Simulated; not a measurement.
# HfGeW4: from a guess to a relaxed structure

The task: take a trial cell of HfGeW4 to zero force and stress.

Program: an electronic-structure code. Level of theory: DFT PBE, scalar-relativistic, plane waves, PAW. These are calculated values, not measurements.

**1. The structure to begin with**

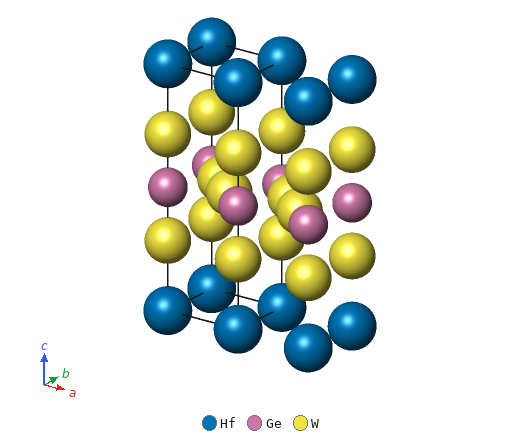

Start, viewed slightly off an axis; hafnium blue, germanium pink, tungsten yellow. 2×1×1 cells are drawn. Atoms on the faces are drawn again on the opposite ones.

Structure file:

```
Hf Ge W
1.0
     4.12177    0.00000    0.00000
    -2.06088    3.56955    0.00000
     0.00000    0.00000    9.02661
Hf Ge W
1 1 4
Direct
  0.00000 0.00000 0.00000
  0.00000 0.00000 0.50000
  0.33333 0.66667 0.50000
  0.66667 0.33333 0.50000
  0.00000 0.00000 0.71558
  0.00000 0.00000 0.28442
```

Recipe of the guess: random cell by space group and Wyckoff sites (P6/mmm, No. 191). The dimensions are guesses.

**2. The guess as it stands, on a coarse mesh**

The input, input.yaml:

```yaml
crystal:
  lattice:
    - [4.12176703, 0.0, 0.0]
    - [-2.06088351, 3.56955496, 0.0]
    - [0.0, 0.0, 9.02661273]
  atoms:
    - { symbol: Hf, position: [0.0, 0.0, 0.0] }
    - { symbol: Ge, position: [0.0, 0.0, 0.5] }
    - { symbol: W, position: [0.33333333, 0.66666667, 0.5] }
    - { symbol: W, position: [0.66666667, 0.33333333, 0.5] }
    - { symbol: W, position: [0.0, 0.0, 0.71557539] }
    - { symbol: W, position: [0.0, 0.0, 0.28442461] }
basis:
  ecutwfc: 420
kpoints:
  mp_grid: { grid: [6, 6, 2] }
hamiltonian:
  xc: pbe
scf:
  occupations: { method: gaussian, width: 0.1 }
  lower_state_search: "off"
output:
  forces: true
  stress: true
  eigenvalues: true
```

The run is started by

```console
dft run input.yaml --threads 1 --pin off --max-ram 2560MiB --backend cpu --events-out ev --progress --plain --runs-dir out
```

Output (excerpt; [...] marks lines left out):

```text
[...]
SCF converged after 10 iterations
Free energy (F): -61533.880409 eV
[...]
E sigma→0 (E₀):  -61533.854275 eV
Entropy (-TS):   -0.052269 eV (-8.711 meV/atom)
Fermi energy:    14.749123 eV
[...]
--- Forces (eV/Å), atoms counted from 1 ---
  atom   1  Hf     0.00000000     0.00000000     0.00000000
  atom   2  Ge     0.00000000     0.00000000     0.00000000
  atom   3  W      0.00000000     0.00000000     0.00000000
  atom   4  W      0.00000000    -0.00000000     0.00000000
  atom   5  W     -0.00000000    -0.00000000    15.89842182
  atom   6  W     -0.00000000     0.00000000   -15.89842182
[...]
--- Stress (GPa, compression-positive) ---
       29.760914      -0.000000       0.000000
       -0.000000      29.760914       0.000000
        0.000000       0.000000      74.726337
  P = ⅓ Tr σ = 44.7494 GPa (447.494 kbar)
--- Band table (eV; the first three rows and the last of 14) ---
[...]
```

Wall time 12 s (1 thread of Intel Xeon at 2.50GHz (Skylake/Cascade Lake), shared host); peak memory 0.48 GiB.

Read-out: pressure 44.7 GPa, largest force 15.90 eV/Å, gap on this mesh none (metal). A cheap, loose relaxation comes first.

(Continued in part 2 of 3.)
